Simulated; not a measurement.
# C5H14GaNO: what the fields show

| atom | x (Å) | y (Å) | z (Å) |
| --- | --- | --- | --- |
| C | 1.9620 | -1.1211 | -2.3825 |
| C | 1.9540 | -0.6087 | -0.9462 |
| Ga | 0.1700 | -0.1231 | -0.2907 |
| O | -1.1616 | -0.3470 | -1.4678 |
| C | -2.5284 | -0.1030 | -1.3226 |
| N | -0.1667 | 0.5125 | 1.3874 |
| C | 0.9078 | 0.6884 | 2.3301 |
| C | -1.4449 | 0.8857 | 1.9313 |
| H | 1.3403 | -2.0116 | -2.4955 |
| H | 2.9742 | -1.3791 | -2.7084 |
| H | 1.5697 | -0.3761 | -3.0777 |
| H | 2.3695 | -1.3583 | -0.2647 |
| H | 2.5992 | 0.2701 | -0.8444 |
| H | -2.9839 | -0.7068 | -0.5257 |
| H | -3.0355 | -0.3621 | -2.2587 |
| H | -2.7498 | 0.9523 | -1.1117 |
| H | 0.7592 | 0.0805 | 3.2355 |
| H | 1.8662 | 0.3983 | 1.8924 |
| H | 0.9958 | 1.7358 | 2.6566 |
| H | -1.4591 | 1.9415 | 2.2422 |
| H | -1.6966 | 0.2871 | 2.8200 |
| H | -2.2415 | 0.7451 | 1.2012 |

Geometry: PBE0-D4/def2-TZVP.

Theory: RKS PBE0-D4/def2-TZVPP.

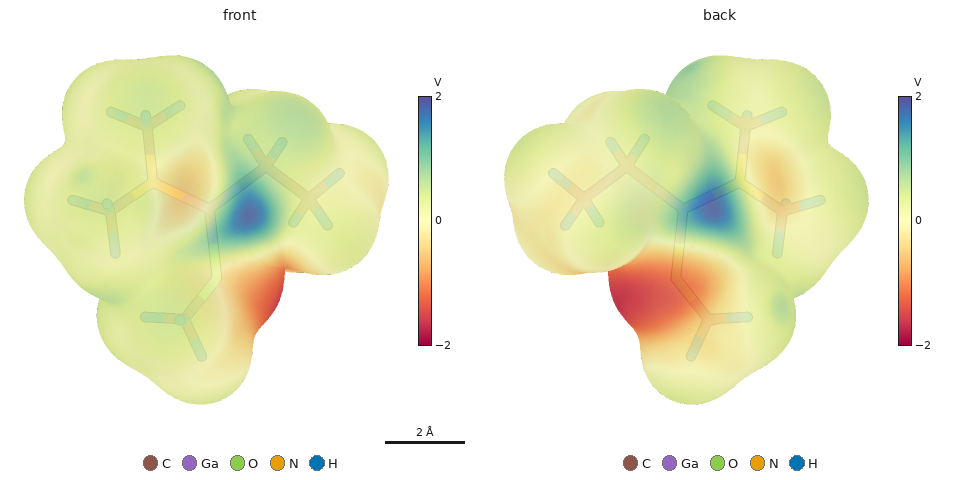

Figure 1. The molecular electrostatic potential painted on the density surface at 0.002 e/bohr³, seen from the front and from behind; red is negative and blue positive.

### Where is the surface potential most negative and most positive?

The most negative region (about −1.6 V) lies over O4, the most positive (about +1.7 V) over Ga3. O4 is a likely acceptor of a hydrogen bond.

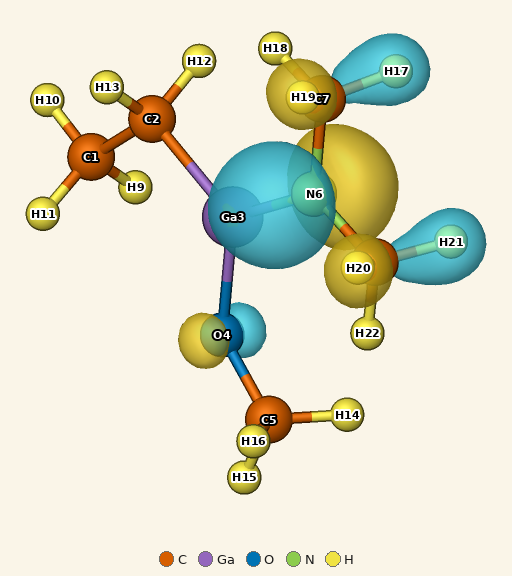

Figure 2. The HOMO at ±0.15 Å⁻³ᐟ² (yellow and cyan are the two phases), seen at an oblique angle.

### What is the character of this orbital?

By Hirshfeld shares it lies mainly on N6 (about 50 %), Ga3 (about 10 %), C8 (about 10 %) and C7 (about 10 %). Its energy is −6.15 eV.

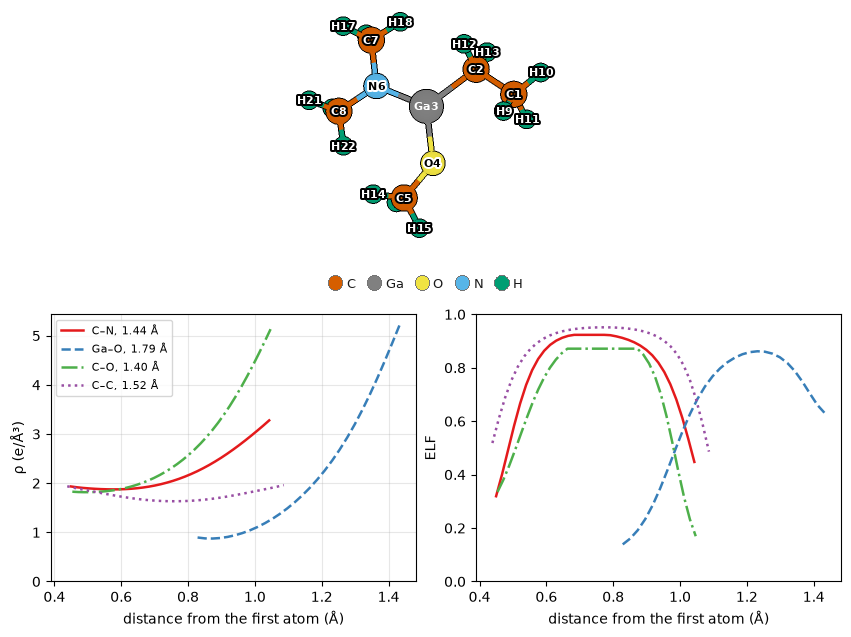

Figure 3. Electron density and ELF along straight lines between neighbouring atoms. The curves leave out the atomic cores. The structure is drawn too.

### What can be read from the curves?

C–N (1.44 Å): ρ is about 2 e/Å³ halfway; the ELF peaks at about 0.90 between the atoms: a shared electron pair.
Ga–O (1.79 Å): the density is about 0.88 e/Å³ at the midpoint; the ELF peaks at about 0.85 in the valence shell of O, 0.6 Å from its nucleus, and is about 0.25 at the midpoint.
C–O (1.40 Å): the density is about 2.1 e/Å³ at the midpoint, with its minimum of 1.8 e/Å³ about 0.5 Å from C; the ELF peaks at about 0.85 between the atoms (a polar covalent bond).
C–C (1.52 Å): the density is about 1.6 e/Å³ at the midpoint; the ELF peaks at about 0.95 between the atoms (localised, covalent bonding).

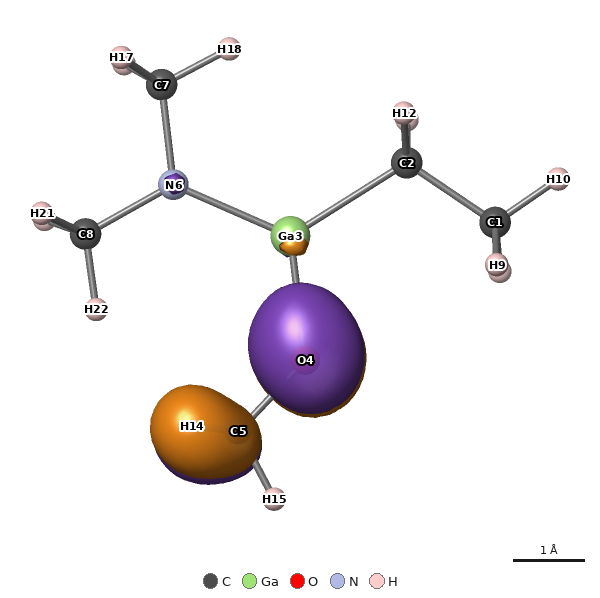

Figure 4. The HOMO−1 at ±0.15 Å⁻³ᐟ² (orange and purple are the two phases), seen across its widest extent.

### Describe this orbital and give its energy.

By Hirshfeld shares it lies mainly on O4 (about 60 %), C5 (about 15 %), Ga3 (about 10 %), H16 (about 5 %) and H14 (about 5 %). Its energy is −7.59 eV.

Run time: the PBE0-D4/def2-TZVPP single point behind this (22 atoms in its input) took 4.2 s of wall time on one NVIDIA H100 GPU, with 2 threads of AMD EPYC 7R13. Command: `dft run in.yaml --threads 2 --pin off --events-out ev --progress --plain --max-ram 22528MiB --backend cuda --devices 0, --max-vram 18GiB`. The host and GPU were shared with other jobs. The program was a development build.
